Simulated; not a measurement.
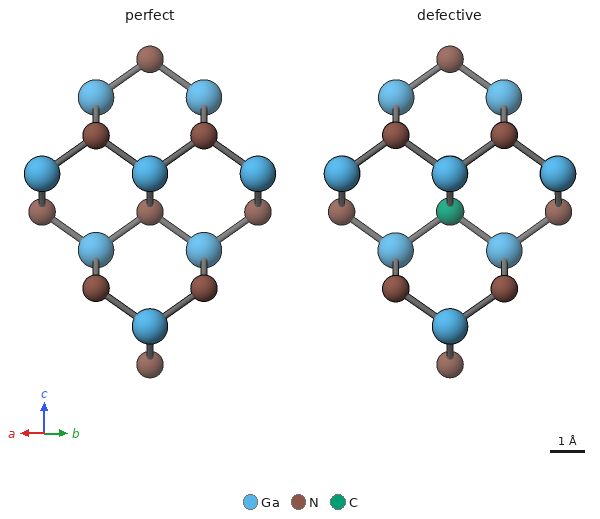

Left: perfect GaN. Right: the same region with one point defect, after relaxing the atoms in a supercell of 64 sites. The picture is a ball-and-stick view of the atoms within 4.6 Å of one point, in a slice 4.2 Å thick across the line of sight, seen along [110].

These are results of DFT, PBEsol, PAW, plane waves, not measurements. Set-up: plane-wave cutoff 420 eV; k-point mesh 1 × 1 × 1; mesh shifted by (0.25, 0.25, 0.25); no spin polarisation. Fermi-Dirac smearing of 0.01 eV. A uniform background neutralises the charged cell. The axes drawn are those of the host's conventional cell.

Q: What kind of defect was made?

A: A nitrogen atom is replaced by carbon.

The charge state of the cell is +1.

Q: How does the lattice respond?

A: In the host the N atom has 4 Ga at 1.95 Å; the C atom ends with 4 Ga at 1.94 to 1.98 Å. Of the host's atoms, a gallium atom moves furthest from its site, by 0.03 Å.

Limits of the set-up: the cell is charged, on a uniform background, and energies carry no finite-size correction.

Time and hardware: the PBEsol relaxation behind this (64 atoms in its input) needed 4.1 s (wall time) on one NVIDIA GB200 GPU, with 8 threads of Arm Neoverse V2. The machine was shared, so the time is rough. The program was a development build.
